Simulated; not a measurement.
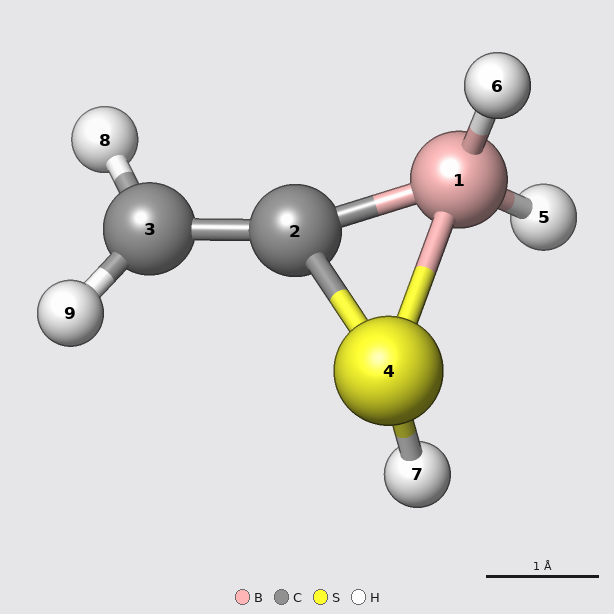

Atoms carry their numbers in the input. The geometry was computed by an optimisation with PBE-D4/def2-SVP. No frequency run is at hand to confirm it as a minimum.

**What is the geometry at C3?**

C3 has 3 neighbours (C2 at 1.33, H8 at 1.10, H9 at 1.10 Å); the arrangement is trigonal planar.

**Describe the coordination of atom 4.**

S4 has 3 neighbours (B1 at 2.13, C2 at 1.87, H7 at 1.37 Å); the arrangement is trigonal pyramidal.

**What is the dihedral angle S4–B1–C2–C3?**

176° in size, that is anti.

Time and hardware: a run of the calculation behind this (9 atoms in its input) took 36 s of wall time on 2 threads of Intel Xeon Platinum 8259CL. The host was shared, and the program was a development build.
